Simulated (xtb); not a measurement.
**CH4ClISi (SMILES Cl[SiH2]CI) at 3 levels**

We compute a comparison of 3 runs (GFN-FF, GFN2-xTB, GFN0-xTB) of CH4ClISi. 

The results are computed with xtb 6.7.1.

4 further runs of the same task are left out: 1 that didn't finish, 3 set aside as unsound or not needed.

### Step 1. The system as given

The species is CH4ClISi (8 atoms), meant as a singlet with charge 0. SMILES: `Cl[SiH2]CI`. Geometry: optimised at GFN2-xTB. This is one conformer, not always the lowest.

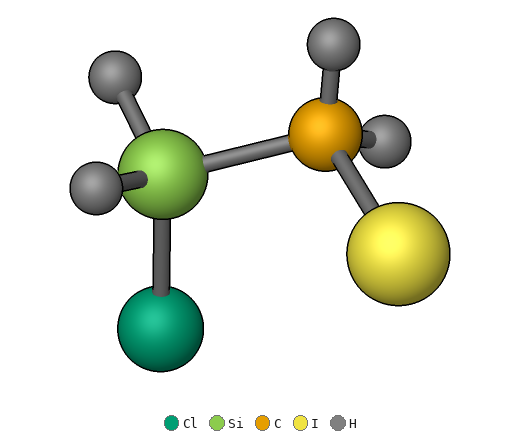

The structure, seen from a chosen angle (chlorine teal, silicon green, carbon amber, iodine yellow, hydrogen grey).

### Step 2. Energy and forces at GFN-FF (run 1)

The input, input.xyz:

```xyz
8

Cl    -2.316429    -0.396623     0.473955
Si    -0.740443     0.442449    -0.437684
C      0.844810    -0.471039     0.106961
I      1.338418    -0.024553     2.163862
H     -0.629839     1.843873    -0.052865
H     -0.859904     0.272264    -1.884000
H      1.708819    -0.172484    -0.477172
H      0.746767    -1.550989     0.051041
```

The run is started by

```
$ xtb input.xyz --grad --uhf 0 --gfnff -P 1 > run.log 2> xtb.err
```

Output:

```text
* xtb version 6.7.1
[...]
         ::                     SUMMARY                     ::
         :::::::::::::::::::::::::::::::::::::::::::::::::::::
         :: total energy              -0.762470754623 Eh    ::
         :: gradient norm              0.048691682954 Eh/a0 ::
         ::.................................................::
         :: bond energy               -0.802385760539 Eh    ::
         :: angle energy               0.017540055301 Eh    ::
         :: torsion energy             0.000027271212 Eh    ::
         :: repulsion energy           0.038090028354 Eh    ::
         :: electrostat energy        -0.009782402753 Eh    ::
         :: dispersion energy         -0.004977932213 Eh    ::
         :: HB energy                 -0.000000033889 Eh    ::
         :: XB energy                  0.000000000000 Eh    ::
         :: bonded atm energy         -0.000981980095 Eh    ::
         :: external energy            0.000000000000 Eh    ::
         :: add. restraining           0.000000000000 Eh    ::
         :: total charge              -0.000000000000 e     ::
[...]
molecular dipole:
                 x           y           z       tot (Debye)
 q only:        0.668       0.206      -0.495       2.177
           -------------------------------------------------
          | TOTAL ENERGY               -0.762470754623 Eh   |
          | GRADIENT NORM               0.048691682954 Eh/α |
           -------------------------------------------------
########################################################################
[WARNING] Runtime exception occurred
-1- gfnff_setup: Could not read topology file.
########################################################################
[...]
```

Standard error:

```text
normal termination of xtb
```

It took 0.021 s on 1 thread of Intel Xeon Platinum 8375C at 2.90GHz (Ice Lake), shared host.

### Step 3. Energy and gradient at GFN2-xTB (run 2)

The input, struc.tmol:

```
$coord
     -4.377416397141     -0.749508844727      0.895645145397  cl
     -1.399234480896      0.836107434115     -0.827102889131  si
      1.596459527345     -0.890134704018      0.202126996016  c
      2.529243460269     -0.046398445538      4.089106551485  i
     -1.190223212608      3.484414978592     -0.099900371578  h
     -1.624983053470      0.514504393595     -3.560244018795  h
      3.229199906557     -0.325947520880     -0.901724394340  h
      1.411185108908     -2.930944432307      0.096453511127  h
$end
```

The run is started by

```
$ xtb struc.tmol --json -c 0 --uhf 0 --grad --gfn 2 | tee struc.out
```

Output, shortened:

```text
* xtb version 6.7.1
[...]
          :  # basis functions                  38          :
[...]
          :  # electrons                        26          :
[...]
          :  Hamiltonian                  GFN2-xTB          :
[...]
          :  net charge                          0          :
          :  unpaired electrons                  0          :
[...]
   *** convergence criteria satisfied after 15 iterations ***
[...]
         ::                     SUMMARY                     ::
         :::::::::::::::::::::::::::::::::::::::::::::::::::::
         :: total energy             -14.309431842352 Eh    ::
         :: gradient norm              0.000053487059 Eh/a0 ::
         :: HOMO-LUMO gap              4.300895136184 eV    ::
         ::.................................................::
         :: SCC energy               -14.388180781624 Eh    ::
         :: -> isotropic ES            0.021363685681 Eh    ::
         :: -> anisotropic ES          0.001280549645 Eh    ::
         :: -> anisotropic XC          0.000605082752 Eh    ::
         :: -> dispersion             -0.006506655698 Eh    ::
         :: repulsion energy           0.078748939272 Eh    ::
         :: add. restraining           0.000000000000 Eh    ::
         :: total charge               0.000000000000 e     ::
         :::::::::::::::::::::::::::::::::::::::::::::::::::::
[...]
        13        2.0000           -0.4015395             -10.9264 (HOMO)
        14                         -0.2434846              -6.6256 (LUMO)
[...]
molecular dipole:
                 x           y           z       tot (Debye)
 q only:        0.048       0.306      -0.999
   full:       -0.174       0.025      -1.626       4.156
molecular quadrupole (traceless):
[...]
          | TOTAL ENERGY              -14.309431842352 Eh   |
          | GRADIENT NORM               0.000053487059 Eh/α |
          | HOMO-LUMO GAP               4.300895136184 eV   |
           -------------------------------------------------
[...]
```

Standard error:

```text
normal termination of xtb
```

Wall time 0.038 s (1 thread of Intel Xeon Platinum 8375C at 2.90GHz (Ice Lake), shared host).

### Step 4. Energy and forces at GFN0-xTB (run 3)

The input, start.xyz:

```xyz
8
CH4ClISi
Cl    -2.316429    -0.396623     0.473955
Si    -0.740443     0.442449    -0.437684
C      0.844810    -0.471039     0.106961
I      1.338418    -0.024553     2.163862
H     -0.629839     1.843873    -0.052865
H     -0.859904     0.272264    -1.884000
H      1.708819    -0.172484    -0.477172
H      0.746767    -1.550989     0.051041
```

The run is started by

```
$ xtb start.xyz --chrg 0 --grad --gfn 0 > out.txt
```

Output, shortened:

```text
* xtb version 6.7.1
[...]
          :  # basis functions                  42          :
[...]
          :  # electrons                        26          :
[...]
 Zeroth order Hamiltonian       ...        0 min,  0.000 sec ( 11.127%)
[...]
         ::                     SUMMARY                     ::
         :::::::::::::::::::::::::::::::::::::::::::::::::::::
         :: total energy             -13.995265829994 Eh    ::
         :: gradient norm              0.015875303517 Eh/a0 ::
         :: HOMO-LUMO gap              3.806188089104 eV    ::
         ::.................................................::
         :: H0 energy                -14.017434844894 Eh    ::
         :: repulsion energy           0.091922059976 Eh    ::
         :: electrostat energy        -0.067432097082 Eh    ::
         :: -> Gsolv                   0.000000000000 Eh    ::
         ::    -> Gsasa                0.000000000000 Eh    ::
         ::    -> Gshift               0.000000000000 Eh    ::
         :: dispersion energy         -0.002320947995 Eh    ::
         :: short-range corr.          0.000000000000 Eh    ::
         :: add. restraining           0.000000000000 Eh    ::
         :: total charge              -0.000000000000 e     ::
         :::::::::::::::::::::::::::::::::::::::::::::::::::::
[...]
        13        2.0000           -0.4138710             -11.2620 (HOMO)
        14                         -0.2739961              -7.4558 (LUMO)
[...]
          | TOTAL ENERGY              -13.995265829994 Eh   |
          | GRADIENT NORM               0.015875303517 Eh/α |
          | HOMO-LUMO GAP               3.806188089104 eV   |
           -------------------------------------------------
[...]
```

Standard error:

```text
normal termination of xtb
```

Run time: 0.034 s. Hardware: 1 thread of Intel Xeon Platinum 8375C at 2.90GHz (Ice Lake), shared host.

### Step 5. All runs side by side

| run | level | energy (Eh) | dipole moment (D) | dispersion energy (kJ/mol) | largest force (eV/Å) | wall time |
| --- | --- | --- | --- | --- | --- | --- |
| 1 | GFN-FF | -0.762471 | 2.18 | -13.07 | 1.884 | 0.021 s |
| 2 | GFN2-xTB | -14.309432 | 4.16 | -17.08 | 0.001 | 0.038 s |
| 3 | GFN0-xTB | -13.995266 | 2.70 | -6.09 | 0.421 | 0.034 s |

### Step 6. Results

| quantity | value |
| --- | --- |
| run 3: total energy | -13.99527 Eh |
| run 3: dipole moment | 2.70 D |
| run 3: HOMO energy | -11.26 eV |
| run 3: LUMO energy | -7.46 eV |
| run 3: HOMO–LUMO gap | 3.81 eV |
| run 3: dispersion energy | -6.09 kJ/mol |
| run 3: largest force on an atom | 0.421 eV/Å |
| run 3: mean polarisability (D4 model) | 89.1 bohr³ |

In words: The dipole moment (its size) runs from 2.18 D (GFN-FF) to 4.16 D (GFN2-xTB). Force-field and semi-empirical energies have zeros of their own, so their totals don't compare. All runs together took 0.093 s, the longest 0.038 s.
